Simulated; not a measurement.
# Zn3Se2: a trial structure relaxed, part 2 of 3

Where does Zn3Se2 go from the start given, anti-tetradymite type (R-3m, No. 166)?

DFT PBE, scalar-relativistic, plane waves, PAW.

## 3. Coarse relaxation

The input, input.yaml:

```yaml
crystal:
  lattice:
    - [1.8137670065, 1.0471788694, 8.4077301186]
    - [-1.8137670065, 1.0471788694, 8.4077301186]
    - [0.0, -2.0943577388, 8.4077301186]
  atoms:
    - { symbol: Zn, position: [0.0, 0.0, 0.0] }
    - { symbol: Zn, position: [0.2095, 0.2095, 0.2095] }
    - { symbol: Zn, position: [0.7905, 0.7905, 0.7905] }
    - { symbol: Se, position: [0.4, 0.4, 0.4] }
    - { symbol: Se, position: [0.6, 0.6, 0.6] }
basis:
  ecutwfc: 420
kpoints:
  mp_grid: { grid: [6, 6, 6] }
hamiltonian:
  xc: pbe
scf:
  occupations: { method: gaussian, width: 0.1 }
  lower_state_search: "off"
output:
  forces: true
  stress: true
  eigenvalues: true
relax:
  adjacent_minimum: "off"
  f_tol: 0.04
  max_steps: 70
  cell: { stress_tol: 0.4 }
```

Run with:

```sh
$ dft run input.yaml --threads 1 --pin off --max-ram 2560MiB --backend cpu --events-out ev --progress --plain --runs-dir out
```

Standard output:

```text
Warning: RAYON_NUM_THREADS=1 ignored (pool sized by the plan → 1); use --threads N
basis.fft_grid_basis auto: the FFT boxes are laid along the combinations [[1, 0, -1], [0, 1, -1], [0, 0, 1]] of the cell's own vectors, 3.628, 3.628 and 8.665 Å long. The dense box has 25×25×60 points. Along the cell's own vectors, as sized, it would have 60×60×60, 5.76 times as many. Of the 12 symmetry operations that the crystal satisfies within crystal.symmetry.tolerance (time reversal apart; of a slab, those that keep its plane) the dense box along the cell's own vectors carries 12, and the one as laid loses 8 of those. basis.fft_grid_basis: typed keeps the cell's own vectors: state it where this run's energies or levels are differenced outside the engine with another run's, or held beside a run that keeps those vectors.
Engine: dft, aarch64-unknown-linux-gnu
Pseudopotentials: kind: paw
Pseudopotential: Zn, paw, valence charge 12, recommended cutoff 420 eV (normal), Zn.paw
Pseudopotential: Se, paw, valence charge 16, recommended cutoff 420 eV (normal), Se.paw
Functional definition: PBE
  parameter kappa = 0.804
  parameter beta = 0.06672455060314922
  exchange = pbe_x(kappa = kappa, mu = beta*pi^2/3)
  correlation = pbe_c(beta = beta)
Crystal: 5 atoms, lattice volume = 95.815 Å³
Basis set: ecut = 420 eV, 1829 PW (Γ), FFT grids on a1−a3, a2−a3, a3, exchange–correlation on 50×50×120 points (8 copies of the dense FFT grid, shifted against one another)
Bands: 41, of which v1, the nominal top of the filled ones, is band 34 counted from 1 (33 counted from 0)
Symmetry: 12 space group operations
Space group: R-3m (ITA 166), of the structure as read, at distance tolerance 4.6e-5 Å
k-points: 32 of 216
Non-local potential: Zn, projectors of the file, l = 0: 2, l = 1: 2, l = 2: 3, l = 3: 1
Non-local potential: Se, projectors of the file, l = 0: 2, l = 1: 2, l = 2: 3, l = 3: 1
PAW form: soft (Blöchl's): semilocal exchange-correlation on the pseudo side does not see the compensation charge
PAW one-centre angular grid: Zn, 590 points (default); XC on 64 Gauss nodes
PAW one-centre angular grid: Se, 590 points (default); XC on 64 Gauss nodes
Initial density: superposition of atomic densities (neutral atoms: chi_scale 0, normalization atom), corrected by the library's trained network
Initial wavefunctions: pseudopotential atomic-orbital guess
Functional: x = pbe(κ = 0.804, μ = 0.2195149727645171), c = pbe(β = 0.06672455060314922)
SCF iter   1: F=—  HF=-20896.260128 eV  |F-HF|=—  |Δ(HF+E_count)|=         —  Δρ=1.71e-3  dr2=5.19e-3  ethr=1.77e-3  ⟨swp⟩=6.8  Hψ=5563  notcnv=0  defer=4
preconditioner: auto → Kerker (q_TF=auto, 2.577 Å⁻¹)  [metal: Δε(μ)=0.060 eV  Ē_g=10.677 eV  σ=0.100 eV  W_gap=0.33  n_scr=30 (ndim 8)  ℏωp=26.3 eV  f_vac=0.002  D(μ)=1.21/eV (n_scr^D=4)]
SCF iter   2: F=—  HF=-20896.259327 eV  |F-HF|=—  |Δ(HF+E_count)|=   8.01e-4  Δρ=1.04e-3  dr2=2.04e-3  ethr=7.63e-6  ⟨swp⟩=1.4  Hψ=1647  notcnv=0  defer=4
SCF iter   3: F=—  HF=-20896.259187 eV  |F-HF|=—  |Δ(HF+E_count)|=   1.41e-4  Δρ=5.21e-4  dr2=2.81e-4  ethr=3.00e-6  ⟨swp⟩=2.0  Hψ=2352  notcnv=0  defer=4
SCF iter   4: F=—  HF=-20896.259002 eV  |F-HF|=—  |Δ(HF+E_count)|=   1.85e-4  Δρ=1.95e-4  dr2=4.62e-5  ethr=4.14e-7  ⟨swp⟩=2.0  Hψ=2351  notcnv=0  defer=4
SCF iter   5: F=—  HF=-20896.259002 eV  |F-HF|=—  |Δ(HF+E_count)|=   3.94e-7  Δρ=1.51e-4  dr2=2.02e-5  ethr=6.80e-8  ⟨swp⟩=2.0  Hψ=2352  notcnv=0  defer=4
SCF iter   6: F=—  HF=-20896.258993 eV  |F-HF|=—  |Δ(HF+E_count)|=   8.61e-6  Δρ=4.90e-5  dr2=3.34e-6  ethr=2.97e-8  ⟨swp⟩=2.0  Hψ=1968  notcnv=0  defer=4
SCF iter   7: F=—  HF=-20896.258993 eV  |F-HF|=—  |Δ(HF+E_count)|=   8.99e-7  Δρ=1.88e-5  dr2=7.46e-7  ethr=4.91e-9  ⟨swp⟩=2.0  Hψ=2352  notcnv=0  defer=4
SCF iter   8: F=—  HF=-20896.258993 eV  |F-HF|=—  |Δ(HF+E_count)|=   1.15e-7  Δρ=1.93e-5  dr2=3.10e-7  ethr=1.10e-9  ⟨swp⟩=2.0  Hψ=1967  notcnv=0  defer=4
SCF iter   9: F=-20896.258992 eV  HF=-20896.258992 eV  |F-HF|=7.45e-8  |Δ(HF+E_count)|=   1.57e-7  Δρ=6.75e-6  dr2=9.47e-8  ethr=1.47e-10  ⟨swp⟩=7.8  Hψ=6471  notcnv=0
SCF 1 converged in 9 iterations: F = -20896.258992 eV  dr2 = 9.47e-8
relax step   1: F+E_penalty+E_count = -20896.25899241 eV  Δ(F+E_penalty+E_count) = +0.000e0 eV  max|allowed force component| = 6.989e-1 eV/Å  Δτ_max = 0.0000 Å  P = +2.696 GPa  Ω = 95.815 Å³  (9 SCF iters, dr2 threshold 1.00e-7 eV, accepted)
Crystal: 5 atoms, lattice volume = 97.092 Å³
Basis set: ecut = 420 eV, 1917 PW (Γ), FFT grids on a1−a3, a2−a3, a3, exchange–correlation on 50×50×120 points (8 copies of the dense FFT grid, shifted against one another)
Initial density: handed on by an earlier stage of this run
Initial wavefunctions: those handed on with the density
iter 1 solved again at ethr=4.68e-5 eV; its pass at ethr=3.10e-3 eV (dr2=3.18e-2 eV) is discarded
SCF iter   1: F=—  HF=-20896.480288 eV  |F-HF|=—  |Δ(HF+E_count)|=         —  Δρ=7.45e-3  dr2=3.21e-2  ethr=4.68e-5  ⟨swp⟩=2.1  Hψ=8589  notcnv=0
preconditioner: auto → Kerker (q_TF=auto, 2.571 Å⁻¹)  [metal: Δε(μ)=0.036 eV  Ē_g=10.596 eV  σ=0.100 eV  W_gap=0.20  n_scr=30 (ndim 8)  ℏωp=26.1 eV  f_vac=0.001  D(μ)=1.99/eV (n_scr^D=4)]
SCF iter   2: F=—  HF=-20896.471781 eV  |F-HF|=—  |Δ(HF+E_count)|=   8.51e-3  Δρ=3.92e-3  dr2=1.06e-2  ethr=4.68e-5  ⟨swp⟩=1.6  Hψ=1683  notcnv=0
SCF iter   3: F=—  HF=-20896.469590 eV  |F-HF|=—  |Δ(HF+E_count)|=   2.19e-3  Δρ=6.00e-4  dr2=5.23e-4  ethr=1.56e-5  ⟨swp⟩=2.0  Hψ=2084  notcnv=0
SCF iter   4: F=—  HF=-20896.469563 eV  |F-HF|=—  |Δ(HF+E_count)|=   2.70e-5  Δρ=3.14e-4  dr2=1.61e-4  ethr=7.68e-7  ⟨swp⟩=2.0  Hψ=2403  notcnv=0
SCF iter   5: F=—  HF=-20896.469504 eV  |F-HF|=—  |Δ(HF+E_count)|=   5.93e-5  Δρ=1.21e-4  dr2=3.96e-5  ethr=2.37e-7  ⟨swp⟩=2.0  Hψ=2397  notcnv=0
SCF iter   6: F=—  HF=-20896.469508 eV  |F-HF|=—  |Δ(HF+E_count)|=   3.97e-6  Δρ=1.34e-4  dr2=1.35e-5  ethr=5.82e-8  ⟨swp⟩=2.0  Hψ=2403  notcnv=0
SCF iter   7: F=—  HF=-20896.469501 eV  |F-HF|=—  |Δ(HF+E_count)|=   6.35e-6  Δρ=4.60e-5  dr2=2.09e-6  ethr=1.98e-8  ⟨swp⟩=2.5  Hψ=2141  notcnv=0
SCF iter   8: F=—  HF=-20896.469501 eV  |F-HF|=—  |Δ(HF+E_count)|=   1.92e-7  Δρ=1.47e-5  dr2=5.14e-7  ethr=7.35e-10  ⟨swp⟩=7.3  Hψ=7171  notcnv=0
SCF iter   9: F=-20896.469501 eV  HF=-20896.469502 eV  |F-HF|=2.01e-7  |Δ(HF+E_count)|=   1.66e-7  Δρ=1.28e-5  dr2=1.07e-7  ethr=7.35e-10  ⟨swp⟩=6.2  Hψ=5710  notcnv=0
SCF 2 converged in 9 iterations: F = -20896.469501 eV  dr2 = 1.07e-7
relax step   2: F+E_penalty+E_count = -20896.46950137 eV  Δ(F+E_penalty+E_count) = -2.105e-1 eV  max|allowed force component| = 2.565e-1 eV/Å  Δτ_max = 0.0870 Å  P = +0.599 GPa  Ω = 97.092 Å³  energy of the carried Pulay correction = -5.517e-4 eV  (9 SCF iters, dr2 threshold 5.00e-7 eV, accepted)
Crystal: 5 atoms, lattice volume = 96.984 Å³
Basis set: ecut = 420 eV, 1911 PW (Γ), FFT grids on a1−a3, a2−a3, a3, exchange–correlation on 50×50×120 points (8 copies of the dense FFT grid, shifted against one another)
iter 1 solved again at ethr=1.61e-5 eV; its pass at ethr=3.10e-3 eV (dr2=1.09e-2 eV) is discarded
SCF iter   1: F=—  HF=-20896.495262 eV  |F-HF|=—  |Δ(HF+E_count)|=         —  Δρ=3.31e-3  dr2=1.24e-2  ethr=1.61e-5  ⟨swp⟩=2.1  Hψ=7614  notcnv=0
preconditioner: auto → Kerker (q_TF=auto, 2.572 Å⁻¹)  [metal: Δε(μ)=0.041 eV  Ē_g=10.583 eV  σ=0.100 eV  W_gap=0.22  n_scr=30 (ndim 8)  ℏωp=26.1 eV  f_vac=0.001  D(μ)=2.19/eV (n_scr^D=16)]
SCF iter   2: F=—  HF=-20896.492914 eV  |F-HF|=—  |Δ(HF+E_count)|=   2.35e-3  Δρ=1.85e-3  dr2=5.58e-3  ethr=1.61e-5  ⟨swp⟩=1.0  Hψ=1312  notcnv=0
SCF iter   3: F=—  HF=-20896.492156 eV  |F-HF|=—  |Δ(HF+E_count)|=   7.59e-4  Δρ=6.36e-4  dr2=3.66e-4  ethr=8.21e-6  ⟨swp⟩=2.0  Hψ=2017  notcnv=0
SCF iter   4: F=—  HF=-20896.492108 eV  |F-HF|=—  |Δ(HF+E_count)|=   4.75e-5  Δρ=3.20e-4  dr2=1.63e-4  ethr=5.38e-7  ⟨swp⟩=2.0  Hψ=2417  notcnv=0
SCF iter   5: F=—  HF=-20896.492072 eV  |F-HF|=—  |Δ(HF+E_count)|=   3.63e-5  Δρ=2.40e-4  dr2=8.85e-5  ethr=2.39e-7  ⟨swp⟩=3.6  Hψ=3149  notcnv=0
SCF iter   6: F=—  HF=-20896.492051 eV  |F-HF|=—  |Δ(HF+E_count)|=   2.12e-5  Δρ=5.93e-5  dr2=8.83e-6  ethr=1.30e-7  ⟨swp⟩=2.0  Hψ=2008  notcnv=0
SCF iter   7: F=—  HF=-20896.492052 eV  |F-HF|=—  |Δ(HF+E_count)|=   1.18e-6  Δρ=4.40e-5  dr2=1.57e-6  ethr=1.30e-8  ⟨swp⟩=2.0  Hψ=2405  notcnv=0
SCF iter   8: F=-20896.492051 eV  HF=-20896.492051 eV  |F-HF|=2.54e-8  |Δ(HF+E_count)|=   3.38e-7  Δρ=1.39e-5  dr2=1.69e-7  ethr=7.35e-10  ⟨swp⟩=7.2  Hψ=7042  notcnv=0
SCF 3 converged in 8 iterations: F = -20896.492051 eV  dr2 = 1.69e-7
relax step   3: F+E_penalty+E_count = -20896.49205142 eV  Δ(F+E_penalty+E_count) = -2.255e-2 eV  max|allowed force component| = 1.014e-1 eV/Å  Δτ_max = 0.0400 Å  P = +0.283 GPa  Ω = 96.984 Å³  energy of the carried Pulay correction = -5.054e-4 eV  (8 SCF iters, dr2 threshold 5.00e-7 eV, accepted)
[... 13 lines left out ...]
relax step   4: F+E_penalty+E_count = -20896.49187376 eV  Δ(F+E_penalty+E_count) = +1.777e-4 eV  max|allowed force component| = 4.502e-2 eV/Å  Δτ_max = 0.0286 Å  P = -0.534 GPa  Ω = 98.080 Å³  energy of the carried Pulay correction = -9.734e-4 eV  (8 SCF iters, dr2 threshold 5.00e-7 eV, accepted)
[... 11 lines left out ...]
relax step   5: F+E_penalty+E_count = -20896.49509564 eV  Δ(F+E_penalty+E_count) = -3.222e-3 eV  max|allowed force component| = 3.390e-3 eV/Å  Δτ_max = 0.0110 Å  P = +0.029 GPa  Ω = 97.186 Å³  energy of the carried Pulay correction = -5.918e-4 eV  (7 SCF iters, dr2 threshold 5.00e-7 eV, accepted)
Basis set: ecut = 420 eV, 1911 PW (Γ), FFT grids on a1−a3, a2−a3, a3, exchange–correlation on 54×54×120 points (8 copies of the dense FFT grid, shifted against one another)
Initial wavefunctions: pseudopotential atomic-orbital guess (no wavefunctions were taken with the density)
iter 1 solved again at ethr=1.16e-7 eV; its pass at ethr=3.10e-3 eV (dr2=7.91e-5 eV) is discarded
SCF iter   1: F=—  HF=-20896.489389 eV  |F-HF|=—  |Δ(HF+E_count)|=         —  Δρ=8.74e-4  dr2=1.81e-5  ethr=1.16e-7  ⟨swp⟩=2.9  Hψ=8457  notcnv=0
preconditioner: auto → Kerker (q_TF=auto, 2.571 Å⁻¹)  [metal: Δε(μ)=0.045 eV  Ē_g=10.563 eV  σ=0.100 eV  W_gap=0.25  n_scr=30 (ndim 8)  ℏωp=26.1 eV  f_vac=0.001  D(μ)=2.01/eV (n_scr^D=4)]
SCF iter   2: F=—  HF=-20896.494103 eV  |F-HF|=—  |Δ(HF+E_count)|=   4.71e-3  Δρ=4.44e-4  dr2=4.62e-6  ethr=2.66e-8  ⟨swp⟩=2.0  Hψ=2035  notcnv=0
SCF iter   3: F=—  HF=-20896.495710 eV  |F-HF|=—  |Δ(HF+E_count)|=   1.61e-3  Δρ=2.14e-5  dr2=1.02e-7  ethr=6.79e-9  ⟨swp⟩=2.0  Hψ=2047  notcnv=0
SCF iter   4: F=—  HF=-20896.495712 eV  |F-HF|=—  |Δ(HF+E_count)|=   2.34e-6  Δρ=6.23e-6  dr2=2.55e-8  ethr=1.50e-10  ⟨swp⟩=2.0  Hψ=2403  notcnv=0
SCF iter   5: F=—  HF=-20896.495712 eV  |F-HF|=—  |Δ(HF+E_count)|=   4.60e-8  Δρ=1.90e-6  dr2=8.57e-9  ethr=3.76e-11  ⟨swp⟩=2.0  Hψ=1871  notcnv=0
SCF iter   6: F=—  HF=-20896.495712 eV  |F-HF|=—  |Δ(HF+E_count)|=   3.95e-9  Δρ=1.07e-6  dr2=3.82e-9  ethr=4.71e-12  ⟨swp⟩=4.4  Hψ=4775  notcnv=0
SCF iter   7: F=-20896.495712 eV  HF=-20896.495712 eV  |F-HF|=1.89e-10  |Δ(HF+E_count)|=  5.49e-10  Δρ=4.00e-7  dr2=2.58e-10  ethr=4.71e-12  ⟨swp⟩=4.0  Hψ=3990  notcnv=0
SCF 6 converged in 7 iterations: F = -20896.495712 eV  dr2 = 2.58e-10
relax step   6: F+E_penalty+E_count = -20896.49571205 eV  Δ(F+E_penalty+E_count) = -6.164e-4 eV  max|allowed force component| = 3.660e-3 eV/Å  Δτ_max = 0.0000 Å  P = +0.017 GPa  Ω = 97.186 Å³  stress off target by 1.73e-2 GPa  SCF on the basis re-selected at this cell (its energy is not comparable with the rows above)  (7 SCF iters)
basis re-selected at this cell: Δ(F+E_penalty+E_count) = -6.164e-4 eV, ΔP = -0.011 GPa vs the last step (what re-selecting the basis moved, of the pressure what is left beyond the Pulay correction that the steps carried, after the strain that the cell walked since its last selection, with what the two solves' SCF thresholds leave and, on support functions, any second-order correction that the steps lacked; it is no measure of the basis error at this ecutwfc). The dense FFT grid was sized anew with the basis: this SCF ran on 27×27×60 points, the steps before it on 25×25×60, so part of this shift can come from that change (see relax.cell in the input reference). This SCF's stress stands 1.73e-2 GPa from its target on what of the cell is left free (relax.cell.stress_tol is 4.00e-1 GPa) and its largest allowed force component is 3.66e-3 eV/Å (relax.f_tol is 4.00e-2 eV/Å): within both
SCF converged after 7 iterations
Free energy (F): -20896.495712 eV
Harris-Foulkes:  -20896.495712 eV  (|F-HF|=1.89e-10)
Internal energy: -20896.485654 eV  (E = F + TS)
E sigma→0 (E₀):  -20896.490683 eV
Entropy (-TS):   -0.010058 eV (-2.012 meV/atom)
Fermi energy:    9.012647 eV
--- Per-component energies (eV) ---
  E_band       = -634.023411
  E_kinetic    = 628.889857
  E_local      = -9551.142148  (includes V_loc(G=0)·N_el)
  E_nonlocal   = 651.194035
  E_hartree    = 4371.147970
  E_xc         = -618.431500
  E_vxc        = -350.173008  (∫ρ·V_xc dr)
  E_paw        = -9307.364487  (= ΣΔE_a)
  E_vpaw       = -755.085924  (= ΣTr[D̂ρ^β])
  E_aug_tail   = -0.002285  (compensation charges beyond the density's cutoff)
  E_ewald      = -7070.777096
  E_smearing   = -0.010058  (= −TS)
  E_closure    = 0.000000  (closes the sum)
  Σ components = -20896.495712   (vs F -20896.495712, Δ=0.00e0)
--- Forces (eV/Å), atoms counted from 1 ---
  atom   1  Zn    -0.00000000     0.00000000    -0.00000000
  atom   2  Zn    -0.00000000    -0.00000000     0.00085995
  atom   3  Zn     0.00000000     0.00000000    -0.00085995
  atom   4  Se     0.00000000     0.00000000     0.00366047
  atom   5  Se    -0.00000000    -0.00000000    -0.00366047
  max |Σ_I F_I| component: 1.39e-17 eV/Å
--- Stress (GPa, compression-positive) ---
        0.017335       0.000000       0.000000
       -0.000000       0.017335       0.000000
        0.000000       0.000000       0.017221
  P = ⅓ Tr σ = 0.0173 GPa (0.173 kbar)
--- Band table (eV; the first three rows and the last of 32) ---
  k-point 0: bands = ["-38.4340", "-38.4339", "-38.4299", "-38.4299", "-38.4297", "-38.4297", "-38.4101", "-38.4101", "-38.4101", "-38.4101", "-4.9626", "-4.2130", "1.6219", "1.8932", "1.8932", "2.0338", "2.0810", "2.0810", "2.1445", "2.1445", "2.2137", "2.2137", "2.2916", "2.4417", "2.4417", "2.4526", "2.4526", "2.7290", "6.2025", "6.3578", "8.3024", "8.3024", "8.4781", "8.4781", "11.8133", "12.2030", "14.4489", "14.4489", "14.7849", "14.7849", "15.2222"]
  k-point 1: bands = ["-38.4339", "-38.4338", "-38.4300", "-38.4299", "-38.4298", "-38.4297", "-38.4101", "-38.4101", "-38.4100", "-38.4099", "-4.7350", "-4.0719", "1.8427", "1.9351", "1.9563", "2.0034", "2.0473", "2.0875", "2.1116", "2.1884", "2.1951", "2.2206", "2.3320", "2.3668", "2.4306", "2.4526", "2.4689", "2.8594", "5.4973", "6.3458", "7.2156", "7.7245", "8.0232", "8.3843", "11.4152", "12.9169", "13.4734", "14.0809", "14.0843", "15.2864", "15.7576"]
  k-point 2: bands = ["-38.4337", "-38.4337", "-38.4301", "-38.4300", "-38.4299", "-38.4297", "-38.4101", "-38.4101", "-38.4096", "-38.4096", "-4.1817", "-3.7757", "1.8901", "1.9284", "1.9481", "2.0333", "2.0638", "2.1225", "2.1617", "2.2191", "2.2609", "2.2783", "2.3201", "2.4328", "2.4362", "2.4423", "2.4574", "3.5919", "3.9196", "4.9385", "7.0733", "7.2443", "7.8757", "8.0701", "9.2344", "11.4195", "12.8515", "14.0360", "14.5211", "14.8363", "15.6460"]
  k-point 31: bands = ["-38.4340", "-38.4339", "-38.4299", "-38.4299", "-38.4297", "-38.4297", "-38.4101", "-38.4101", "-38.4101", "-38.4101", "-4.8880", "-4.3255", "1.8240", "1.9498", "1.9498", "1.9917", "1.9917", "2.1377", "2.1471", "2.1471", "2.2346", "2.2346", "2.3127", "2.4432", "2.4432", "2.4608", "2.4608", "3.2248", "3.8303", "8.3025", "8.3025", "8.4812", "8.4812", "9.1568", "10.1545", "12.2438", "13.8783", "13.8783", "15.2272", "16.4915", "16.4915"]
--- Relaxed structure (5 steps of the walk, 5 accepted, 1 SCFs on fresh bases) ---
  F+E_penalty+E_count = -20896.49571205 eV   max|allowed force component| = 3.660e-3 eV/Å   (the final SCF, on the basis selected at the relaxed cell)
  cell:  # Å, volume = 97.1856 Å³
    - [1.8876725443372795, 1.0898482516149945, 7.873320222322798]
    - [-1.8876725443372795, 1.0898482516149945, 7.873320222322798]
    - [-7.098774871422773e-18, -2.179696503229989, 7.873320222322798]
  atoms:
    - { symbol: Zn, position: [2.063248286406299e-19, 2.0632482864062978e-19, 2.063248286406297e-19] }
    - { symbol: Zn, position: [0.2038535883313031, 0.2038535883313031, 0.2038535883313031] }
    - { symbol: Zn, position: [0.7961464116686967, 0.7961464116686967, 0.7961464116686967] }
    - { symbol: Se, position: [0.39917094384422525, 0.39917094384422525, 0.39917094384422525] }
    - { symbol: Se, position: [0.6008290561557749, 0.6008290561557749, 0.6008290561557749] }
```

Run time: 64 s. Hardware: 1 thread of Arm Neoverse V1, shared host; peak memory 0.42 GiB.

Step by step:

| step | energy from step 1 (eV/cell) | largest force component (eV/Å) | pressure (GPa) | volume (Å³) |
| --- | --- | --- | --- | --- |
| 1 | 0.0000 | 0.6989 | 2.70 | 95.81 |
| 2 | -0.2105 | 0.2565 | 0.60 | 97.09 |
| 3 | -0.2331 | 0.1014 | 0.28 | 96.98 |
| 4 | -0.2329 | 0.0450 | -0.53 | 98.08 |
| 5 | -0.2361 | 0.0034 | 0.03 | 97.19 |
| 6 | -0.2367 | 0.0037 | 0.02 | 97.19 |

Step 1 is the start. Step 6 repeats the geometry before it on a plane-wave basis chosen anew for that cell, so its energy need not be comparable with the rows above.

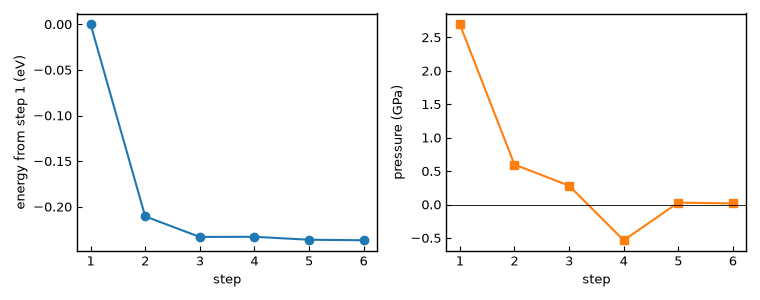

Energy and pressure along the relaxation.

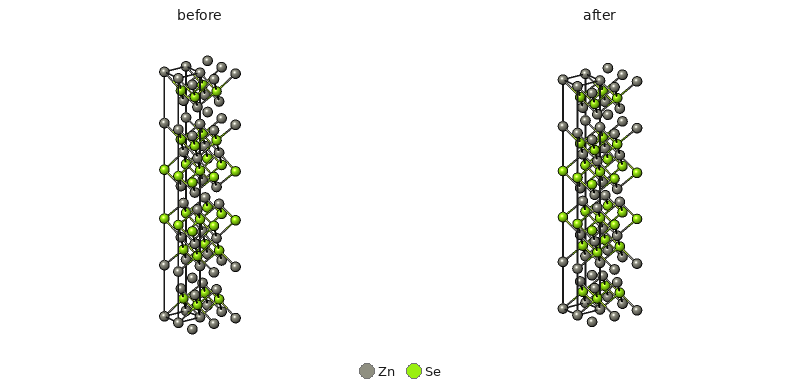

Before and after, at one scale.

Lengths and angles in the start's conventional setting:

|  | before | after | change |
| --- | --- | --- | --- |
| a (Å) | 3.628 | 3.775 | +4.1 % |
| b (Å) | 3.628 | 3.775 | +4.1 % |
| c (Å) | 25.223 | 23.620 | -6.4 % |
| volume (Å³/atom) | 19.16 | 19.44 | +1.4 % |
| shortest distance (Å) | 2.543 | 2.648 | +4.1 % |
| space group (0.01 Å) | R-3m | R-3m | same |

The run keeps the 12 symmetry operations of the start, so it could not have lowered the symmetry.

(Continued in part 3 of 3.)
